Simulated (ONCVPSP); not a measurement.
# Copper: generating and testing an ONCV potential

Task: generate the file, and judge it by its errors in other configurations, its logarithmic derivatives, its ghosts and its cutoff.

Method: ONCVPSP 4.0.1.1 (patched build), PBEsol, scalar-relativistic.

## 1. The design

Typed settings, in words:

| Property | Result |
| --- | --- |
| element | copper (Cu, Z = 29) |
| type | optimised norm-conserving Vanderbilt (ONCV) |
| frozen core | [Ne] 3s2 |
| valence charge | 17 |
| reference configuration | 3p6 3d10 4s1 |
| partial waves | 4s: rc 2.40 bohr, ncon 4, nbas 9, qcut 2.8 1/bohr, 1 projector; 3p: rc 0.90 bohr, ncon 3, nbas 8, qcut 17.9 1/bohr, 1 projector; 3d: rc 1.30 bohr, ncon 4, nbas 8, qcut 12.6 1/bohr, 2 projectors, debl 1.6 Ha |
| local potential | polynomial inside 0.65 bohr (lpopt 5, dvloc0 0 Ha) |
| core correction | not asked for |

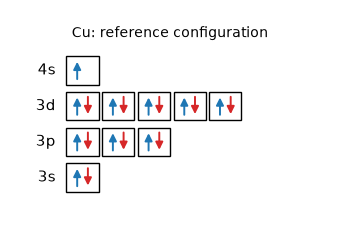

The outer shells as boxes. The arrows follow Hund's rule for the drawing; the calculation itself is spin-unpolarised.

An earlier all-electron run gives the scale for the radii.

All-electron outer shells of the reference configuration (PBEsol, scalar-relativistic, ld1.x):

```tsv
shell	level (eV)	outermost node (bohr)	outermost maximum (bohr)
3s	-114.40	0.29	0.61
3p	-72.00	0.26	0.62
3d	-5.06	–	0.60
4s	-4.61	0.89	2.27
4p	-0.64	0.98	3.56
```

## 2. Generating the potential

Input file Cu.dat:

```
# ATOM AND REFERENCE CONFIGURATION
# atsym  z   nc   nv     iexc    psfile
  Cu 29.00    4    3  -116133      upf
#
#   n    l    f
    1    0    2.00
    2    0    2.00
    2    1    6.00
    3    0    2.00
    3    1    6.00
    3    2   10.00
    4    0    1.00
#
# PSEUDOPOTENTIAL AND OPTIMIZATION
# lmax
    2
#
#   l,   rc,      ep,       ncon, nbas, qcut
    0    2.40    0.00    4    9    2.80
    1    0.90    0.00    3    8   17.90
    2    1.30    0.00    4    8   12.60
#
# LOCAL POTENTIAL
# lloc, lpopt,  rc(5),   dvloc0
    4    5    0.65    0.00
#
# VANDERBILT-KLEINMAN-BYLANDER PROJECTORs
# l, nproj, debl
    0    1    1.20
    1    1    0.50
    2    2    1.60
#
# MODEL CORE CHARGE
# icmod, fcfact, rcfact
    0    0.00    0.00
#
# LOG DERIVATIVE ANALYSIS
# epsh1, epsh2, depsh
   -4.00    5.00    0.02
#
# OUTPUT GRID
# rlmax, drl
    6.00    0.01
#
# TEST CONFIGURATIONS
# ncnf
    4
# nvcnf
#   n    l    f
    3
    3    1    6.00
    3    2   10.00
    4    0    0.00
#
    3
    3    1    6.00
    3    2    9.00
    4    0    0.00
#
    3
    3    1    6.00
    3    2    8.00
    4    0    0.00
#
    3
    3    1    6.00
    3    2   10.00
    4    0    0.50
#
```

Run with:

```
$ oncvpsp.x < Cu.dat > Cu.out
```

Output in Cu.out (without the consistency checks and plot data):

```text
ONCVPSP  (Optimized Norm-Conservinng Vanderbilt PSeudopotential)
scalar-relativistic version 4.0.1.1, modified

#   n    l    f        energy (Ha)
    1    0    2.00    -3.2497347E+02
    2    0    2.00    -3.9007500E+01
    2    1    6.00    -3.3677990E+01
    3    0    2.00    -4.2042910E+00
    3    1    6.00    -2.6459231E+00
    3    2   10.00    -1.8594224E-01
    4    0    1.00    -1.6936025E-01

Reference configufation results
  iterations    41
  all-electron total energy (Ha)   -1.65349048D+03

Begin loop to  construct optimized pseudo wave functions
and semi-local pseudopoentials for all angular momenta

Calculating optimized projector #   1

 for l=   0

    Fraction of norm inside rc  0.387032
    Optimizing pswf for qcut=   2.81 a_B^-1,  ecut=   3.94 Ha
    Residual kinetic energy error=  8.80D-04 Ha

    Energy error per electron        Cutoff
         Ha          eV             Ha
         0.01000     0.27211        2.00
         0.00100     0.02721        3.96
         0.00010     0.00272       26.14
         0.00001     0.00027       41.45

Calculating optimized projector #   1

 for l=   1

    Fraction of norm inside rc  0.731376
    Optimizing pswf for qcut=  17.91 a_B^-1,  ecut= 160.35 Ha
    Residual kinetic energy error=  1.67D-08 Ha

    Energy error per electron        Cutoff
         Ha          eV             Ha
         0.01000     0.27211       35.34
         0.00100     0.02721       83.83
         0.00010     0.00272      106.36
         0.00001     0.00027      124.25

   Wellstate for l =  2  n =  4
     eigenvalue =   1.4141
     asymptotic potential =   1.9141
     half-point radius =  2.5029

Calculating optimized projector #   1

 for l=   2

    Fraction of norm inside rc  0.749334
    Optimizing pswf for qcut=  12.62 a_B^-1,  ecut=  79.57 Ha
    Residual kinetic energy error=  1.12D-05 Ha

    Energy error per electron        Cutoff
         Ha          eV             Ha
         0.01000     0.27211       51.79
         0.00100     0.02721       61.17
         0.00010     0.00272       69.02
         0.00001     0.00027       95.27

Calculating optimized projector #   2

 for l=   2

    Fraction of norm inside rc  0.134761
    Optimizing pswf for qcut=  12.62 a_B^-1,  ecut=  79.57 Ha
    Residual kinetic energy error=  3.50D-06 Ha

    Energy error per electron        Cutoff
         Ha          eV             Ha
         0.01000     0.27211       50.85
         0.00100     0.02721       61.64
         0.00010     0.00272       70.04
         0.00001     0.00027       76.46

Construct Vanderbilt / Kleinmman-Bylander projectors

B matrix Hermiticity error, ll=   2
   1   2    2.3462E-04

  Orthonormal projector coefficients -5.8174E+00 -4.4905E+00

Pseudoatom total energy -146.500222

Diagnostic tests using Vanderbilt-Kleinman-Bylander pseudopotentials
  1 or more projectors used as specified by nproj input data

   l    rcore       rmatch      e in        delta e   norm test  slope test

   0   2.4020046   2.4749346  -0.1693602  -0.0000005   0.9999997   1.0000091

   1   0.9005441   0.9278866  -2.6459231  -0.0000599   0.9999895   1.0000317

   2   1.3049077   1.3445275  -0.1859422  -0.0000037   1.0001289   1.0001358
   2   1.3049077   1.3445275   1.4140578   0.0000103   1.0002949   1.0002949

 Testing for bound ghosts
   n   l    E NL Schr. Eq   E Basis Diag.   E Cutoff

       0                      -12.086072     45.21  WARNING - GHOST(-)
   1   0       -0.169361       -0.165499     45.21

   2   1       -2.645983       -2.644679    274.26

   3   2       -0.185946       -0.179701    202.35

 Testing for highly-localized positive-energy ghosts
       l    <radius>/rc     E Basis Diag.   E Cutoff

Test configuration 0

   n   l     f        eae           eps        diff
   1   0  2.0000 -324.97347039
   2   0  2.0000  -39.00749990
   2   1  6.0000  -33.67798976
   3   0  2.0000   -4.20429104
   3   1  6.0000   -2.64592314   -2.64598304   -5.99D-05
   3   2 10.0000   -0.18594224   -0.18594592   -3.68D-06
   4   0  1.0000   -0.16936025   -0.16936076   -5.09D-07

    Total energies and differences
      AE_ref= -1.65349048D+03  AE_tst= -1.65349048D+03  dif=  0.00D+00
      PS_ref= -1.46500222D+02  PS_tst= -1.46500222D+02  dif=  1.14D-12
      PSP excitation error= -1.14D-12

Test configuration 1

   n   l     f        eae           eps        diff
   1   0  2.0000 -325.28907822
   2   0  2.0000  -39.31314948
   2   1  6.0000  -33.98450218
   3   0  2.0000   -4.51954537
   3   1  6.0000   -2.96243084   -2.96167832    7.53D-04
   3   2 10.0000   -0.50135177   -0.50214255   -7.91D-04

    Total energies and differences
      AE_ref= -1.65349048D+03  AE_tst= -1.65319260D+03  dif=  2.98D-01
      PS_ref= -1.46500222D+02  PS_tst= -1.46202204D+02  dif=  2.98D-01
      PSP excitation error= -1.41D-04

Test configuration 2

   n   l     f        eae           eps        diff
   1   0  2.0000 -325.91458699
   2   0  2.0000  -39.95090070
   2   1  6.0000  -34.62084051
   3   0  2.0000   -5.14282741
   3   1  6.0000   -3.58067272   -3.58120674   -5.34D-04
   3   2  9.0000   -1.08797326   -1.08867273   -6.99D-04

    Total energies and differences
      AE_ref= -1.65349048D+03  AE_tst= -1.65240935D+03  dif=  1.08D+00
      PS_ref= -1.46500222D+02  PS_tst= -1.45418052D+02  dif=  1.08D+00
      PSP excitation error= -1.04D-03

Test configuration 3

psatom: WARNING lschvkbb convergence error n,l,iter=   3   2   3
ea(ii),et,emin,emax -1.859459E-01 -2.045405E-01 -2.045405E-01 -2.045405E-01
run_config: WARNING for fully non-local PS atom, stg. 1
 WARNING no output for configuration 4

Test configuration 4

   n   l     f        eae           eps        diff
   1   0  2.0000 -325.12316888
   2   0  2.0000  -39.15283676
   2   1  6.0000  -33.82370859
   3   0  2.0000   -4.35395164
   3   1  6.0000   -2.79618779   -2.79568033    5.07D-04
   3   2 10.0000   -0.33606044   -0.33621281   -1.52D-04
   4   0  0.5000   -0.29626268   -0.29636973   -1.07D-04

    Total energies and differences
      AE_ref= -1.65349048D+03  AE_tst= -1.65337449D+03  dif=  1.16D-01
      PS_ref= -1.46500222D+02  PS_tst= -1.46384261D+02  dif=  1.16D-01
      PSP excitation error=  2.30D-05
```

Run time: 4.1 s. Hardware: 1 thread of Neoverse-N1, shared host.

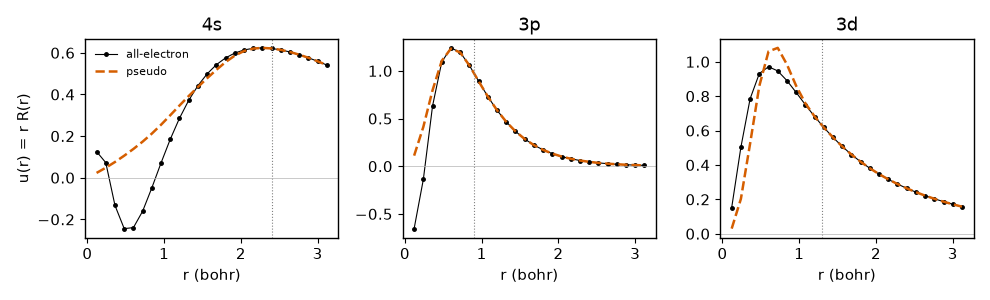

Bound waves of the atom and their pseudo partners (4s, 3p, 3d), with the matching radii dotted. The curves join 26 sampled radii, too few to resolve the innermost nodes.

## 3. The configuration tests of the same run

1 test gave no usable energy difference (3p6 3d8 4s0).

Energies count from the reference configuration 3p6 3d10 4s1; the error is all-electron less pseudo.

| valence configuration | charge | ΔE all-electron (eV) | error AE − PS (meV) |
| --- | --- | --- | --- |
| 3p6 3d10 4s0 | +1 | 8.106 | -3.8 |
| 3p6 3d9 4s0 | +2 | 29.419 | -28 |
| 3p6 3d10 4s0.5 | +0.5 | 3.156 | +0.6 |

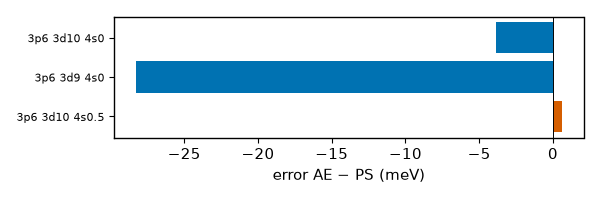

Error of the potential in each test configuration.

## 4. Does it scatter like the atom?

Taken from the files of the generation run. The phase is arctan(r·R′/R) of the radial function R, unwrapped, with energies in Ha. A pole is an energy at which the radial function vanishes at the test radius. The pseudo phase is shifted by a multiple of π to meet the all-electron one at the reference energy. Levels narrower than the energy grid can be missing from the poles. The last column is the largest difference on the grid between −0.5 and +0.5 Ha.

```tsv
channel	radius (bohr)	reference (Ha)	poles AE	poles PS	window around the reference with phases within 0.05 rad (Ha)	largest difference near zero (rad)
s	2.43	-0.17	0.85	0.70, 2.07	below 0.8	0.012
p	0.91	-2.65	0.95	0.89	the whole range	0.003
d	1.32	-0.19	0.62	0.62	the whole range	0.000
```

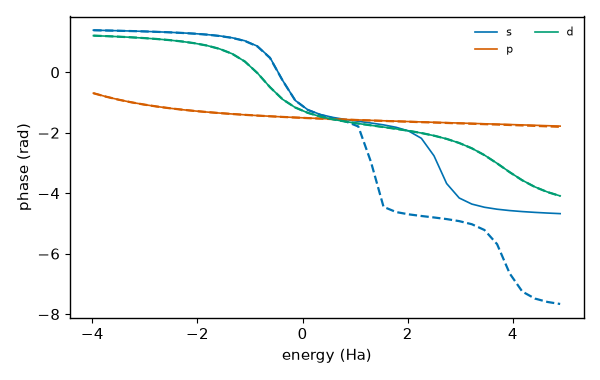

All-electron (solid) and pseudo (dashed) phases against energy.

## 5. Plane-wave cutoff and ghosts

Read off the output, the cutoffs (Ha) at which the residual kinetic energy of the hardest occupied pseudo-wave falls to 1 and 0.1 mHa per electron: 84 Ha and 106 Ha.

The program's own ghost test: GHOST(-) flagged for s at -328.9 eV; no localised positive-energy state flagged.

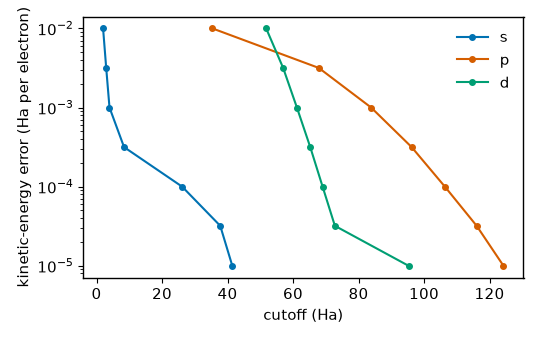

Convergence profile of the first projector's wave in each channel.

## 6. Results

```
                                                quantity                                       value
  cutoffs for 1 and 0.1 mHa per electron, occupied waves                            84 Ha and 106 Ha
                                            bound ghosts                             s at -328.88 eV
                                          GHOST(+) flags                          none at low energy
                            largest test error (AE − PS)  -28 meV, for 3p6 3d9 4s0 (1 test unsolved)
largest phase difference near zero energy, channels read                                   0.012 rad
```

**Reading.** It has a bound ghost (s), a state that the atom doesn't have, and that rules the file out. By total energies transferability is fair where solved: the largest error is 28 meV on 29.4 eV, for 3p6 3d9 4s0. Of the tests 1 gave no usable energy difference, which is a warning in itself. The potential is very hard: the looser tolerance needs 84 Ha. At the looser tolerance the 3p wave is the slowest; 3d needs 61 Ha. Near zero energy the phases of the channels with partial waves agree within 0.012 rad. These are tests on the free atom; a crystal test is still owed.
